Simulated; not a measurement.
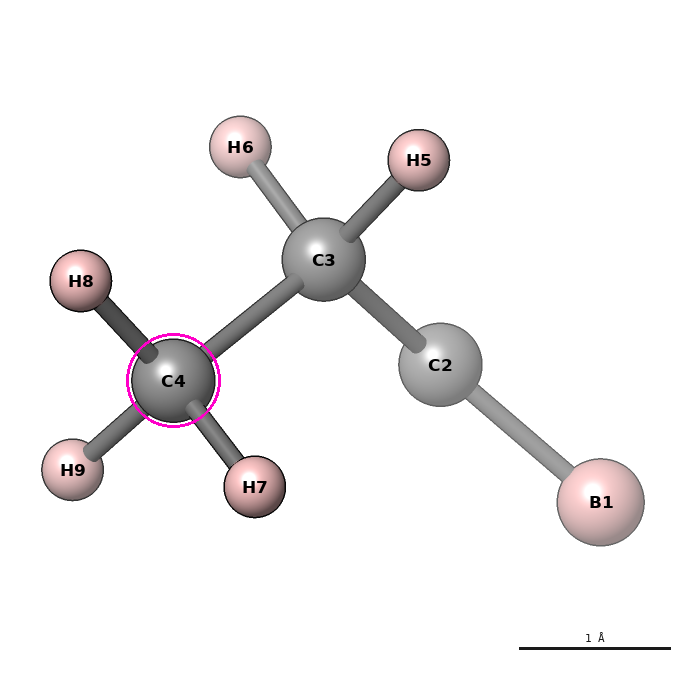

Orthographic view. Depth is shown by fading: the farther an atom, the more it takes the colour of the background. Computed geometry: PBE-D4/def2-SVP optimisation. No frequency run is at hand to confirm it as a minimum.

Q: Which atoms are bonded to the circled atom?

A: The circled atom is C4; it is bonded to C3, H7, H8, H9.

Q: Which two atoms are farthest apart in space?

A: B1 and H8, 4.62 Å.

Q: Of C2 and C3, which is nearer the viewer?

A: C3; the bond to C2 points away from the viewer, so it looks shorter than its 1.45 Å.

Q: What is the shortest path along bonds from the circled atom to B1?

A: C4–C3–C2–B1, 3 bonds; through space the two are 3.59 Å apart.

Time and hardware: the calculation behind this (9 atoms in its input) took 12 s on 2 threads of Arm Neoverse V1. The host was shared, and the program was a development build.
